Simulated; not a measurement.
# C5H12S (ethyl isopropyl sulfide): wB97X/6-31G(d) (spherical functions)

Aim: the vertical singlet–triplet gap of C5H12S (ethyl isopropyl sulfide) at wB97X/6-31G* (spherical functions), from 2 runs. 

The calculation is run with an electronic-structure code.

43 further runs of the same task are left out: 43 set aside as unsound or not needed. Runs told in other sessions of the task aren't counted.

**1. The molecule**

The species is C5H12S (18 atoms), meant as a singlet with charge 0. As SMILES, `CCSC(C)C`. The shape is that of a PBE0-D4/def2-TZVP optimisation. This is one conformer, not always the lowest.

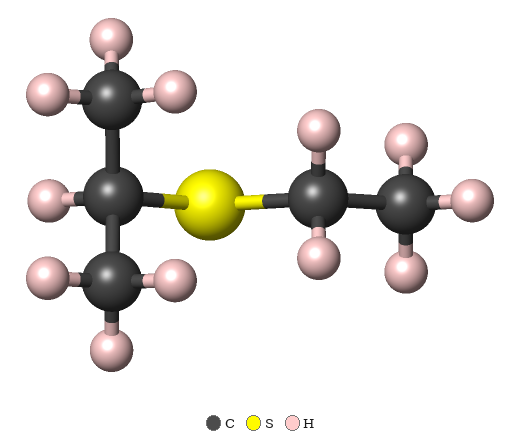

Viewed from a chosen angle; carbon dark grey, sulfur yellow, hydrogen pink.

**2. The energy at wB97X/6-31G(d) (spherical functions)**

job.yaml

```yaml
crystal:
  periodic: [false, false, false]
  atoms:
    - {symbol: C, position_ang: [1.058780, -0.145940, 2.672110]}
    - {symbol: C, position_ang: [0.576140, 0.234310, 1.284950]}
    - {symbol: S, position_ang: [-0.101150, -1.235380, 0.481510]}
    - {symbol: C, position_ang: [-0.616320, -0.611270, -1.147910]}
    - {symbol: C, position_ang: [0.552210, -0.130210, -1.990990]}
    - {symbol: C, position_ang: [-1.725380, 0.422990, -1.059280]}
    - {symbol: H, position_ang: [1.473340, 0.726660, 3.182130]}
    - {symbol: H, position_ang: [0.239790, -0.537300, 3.279340]}
    - {symbol: H, position_ang: [1.836030, -0.911370, 2.621380]}
    - {symbol: H, position_ang: [-0.194700, 1.005430, 1.351850]}
    - {symbol: H, position_ang: [1.404510, 0.628980, 0.692210]}
    - {symbol: H, position_ang: [-1.023660, -1.520240, -1.603940]}
    - {symbol: H, position_ang: [0.213600, 0.116760, -3.001780]}
    - {symbol: H, position_ang: [1.328380, -0.893270, -2.062020]}
    - {symbol: H, position_ang: [0.999020, 0.773390, -1.568980]}
    - {symbol: H, position_ang: [-1.367150, 1.348910, -0.602590]}
    - {symbol: H, position_ang: [-2.563980, 0.053120, -0.467920]}
    - {symbol: H, position_ang: [-2.089490, 0.674430, -2.060050]}
basis:
  gaussian: {orbitals: 6-31G_st_-spherical.json}
hamiltonian: {xc: {name: wB97X}}
output: {orbitals: {seedname: orbitals}}
accuracy: high
```

The basis set 6-31G* is read from a file made from the Basis Set Exchange's data (not shown).

Command:

```bash
$ dft run job.yaml --threads 1 --pin off --max-ram 3480MiB --events-out events.jsonl --progress --plain --runs-dir runs
```

Standard output:

```text
Warning: RAYON_NUM_THREADS=1 ignored (pool sized by the plan → 1); use --threads N
Functional definition: wB97X
  name "wB97X"
  parameter omega = 0.3/bohr
  parameter cx = 0.157706
  parameter cx1 = 0.726479
  parameter cx2 = 1.04760
  parameter cx3 = -5.70635
  parameter cx4 = 13.2794
  parameter css1 = -4.33879
  parameter css2 = 18.2308
  parameter css3 = -31.7430
  parameter css4 = 17.2901
  parameter cos1 = 2.37031
  parameter cos2 = -11.3995
  parameter cos3 = 6.58405
  parameter cos4 = -3.78132
  exchange = spin_sum(e_x_unif_sr(omega)*poly(b97_u_x, 1 - cx, cx1, cx2, cx3, cx4)) + cx*exact_x_sr(omega)
      + exact_x_lr(omega)
  correlation = spin_sum(e_c_pw_same_spin*poly(b97_u_same, 1, css1, css2, css3, css4))
      + integral(e_c_pw_opposite_spin*poly(b97_u_opposite, 1, cos1, cos2, cos3, cos4))
2905 factors; integrals over basis functions are off by at most 1.9e-8 eV
486 factors; integrals over basis functions are off by at most 2.1e-9 eV
mean field evaluation 1: about -16211.4748 eV, gradient 3.4e1 eV
mean field evaluation 2: about -16213.2577 eV, gradient 2.2e1 eV
mean field evaluation 4: about -16214.3534 eV, gradient 8.4e-1 eV
mean field evaluation 8: about -16214.6549 eV, gradient 8.4e-2 eV
mean field evaluation 16: about -16214.6549 eV, gradient 1.4e-5 eV
mean field -16214.65490953 eV, -595.8775772375 hartree, gradient 2.3e-8 eV, S^2 0.000000; 0 other end points of the search recorded, 0 dependent functions left out
reference -16214.65490676 eV, -595.8775771355 hartree; 29, 29 occupied and 83, 83 virtual orbitals, 2905 factors
Total energy: -16214.65490676 eV, -595.8775771355 hartree
```

Run time: 69 s. Hardware: 1 thread of Intel Xeon Platinum 8259CL at 2.50GHz (Skylake/Cascade Lake), shared host; peak memory 0.89 GiB.

**3. The triplet at the same level**

molecule.yaml

```yaml
crystal:
  periodic: [false, false, false]
  atoms:
    - {symbol: C, position_ang: [1.058780, -0.145940, 2.672110]}
    - {symbol: C, position_ang: [0.576140, 0.234310, 1.284950]}
    - {symbol: S, position_ang: [-0.101150, -1.235380, 0.481510]}
    - {symbol: C, position_ang: [-0.616320, -0.611270, -1.147910]}
    - {symbol: C, position_ang: [0.552210, -0.130210, -1.990990]}
    - {symbol: C, position_ang: [-1.725380, 0.422990, -1.059280]}
    - {symbol: H, position_ang: [1.473340, 0.726660, 3.182130]}
    - {symbol: H, position_ang: [0.239790, -0.537300, 3.279340]}
    - {symbol: H, position_ang: [1.836030, -0.911370, 2.621380]}
    - {symbol: H, position_ang: [-0.194700, 1.005430, 1.351850]}
    - {symbol: H, position_ang: [1.404510, 0.628980, 0.692210]}
    - {symbol: H, position_ang: [-1.023660, -1.520240, -1.603940]}
    - {symbol: H, position_ang: [0.213600, 0.116760, -3.001780]}
    - {symbol: H, position_ang: [1.328380, -0.893270, -2.062020]}
    - {symbol: H, position_ang: [0.999020, 0.773390, -1.568980]}
    - {symbol: H, position_ang: [-1.367150, 1.348910, -0.602590]}
    - {symbol: H, position_ang: [-2.563980, 0.053120, -0.467920]}
    - {symbol: H, position_ang: [-2.089490, 0.674430, -2.060050]}
basis:
  gaussian:
    orbitals: 6-31G_st_-spherical.json
magnetization:
  spin_polarized: true
  initial_magnetization: 2
hamiltonian:
  xc: {name: wB97X}
accuracy: high
output: {orbitals: {seedname: orbitals}}
```

The basis set 6-31G* is read from a file made from the Basis Set Exchange's data (not shown).

Command:

```bash
$ dft run molecule.yaml --threads 1 --pin off --max-ram 3480MiB --events-out events.jsonl --progress --plain --runs-dir runs
```

Standard output, cut to the lines that bear on the results:

```text
Warning: RAYON_NUM_THREADS=1 ignored (pool sized by the plan → 1); use --threads N
[... 2 set-up lines as earlier in the session ...]
[...]
      + exact_x_lr(omega)
[...]
      + integral(e_c_pw_opposite_spin*poly(b97_u_opposite, 1, cos1, cos2, cos3, cos4))
2905 factors; integrals over basis functions are off by at most 1.9e-8 eV
486 factors; integrals over basis functions are off by at most 2.1e-9 eV
[...]
mean field -16209.02750375 eV, -595.6707738893 hartree, gradient 7.4e-8 eV, S^2 2.005660; 2 other end points of the search recorded, 0 dependent functions left out
reference -16209.02750115 eV, -595.6707737938 hartree; 30, 28 occupied and 82, 84 virtual orbitals, 2905 factors
Total energy: -16209.02750115 eV, -595.6707737938 hartree
```

Wall time 3.1 min (1 thread of Intel Xeon Platinum 8259CL at 2.50GHz (Skylake/Cascade Lake), shared host); peak memory 1.5 GiB.

**4. Summary of results**

Level: wB97X/6-31G* (spherical functions).

```
                                        quantity          value
                           singlet: total energy  -595.87758 Eh
                            singlet: HOMO energy       -8.44 eV
                            singlet: LUMO energy        3.77 eV
                          singlet: HOMO–LUMO gap       12.20 eV
                           triplet: total energy  -595.67077 Eh
     triplet: HOMO energy (highest over α and β)       -2.85 eV
      triplet: LUMO energy (lowest over α and β)       -1.78 eV
                                   triplet: ⟨S²⟩          2.006
vertical energy of the triplet above the singlet       5.627 eV
```

**Reading.** At this shape the triplet lies 5.63 eV (543 kJ/mol) above the singlet.
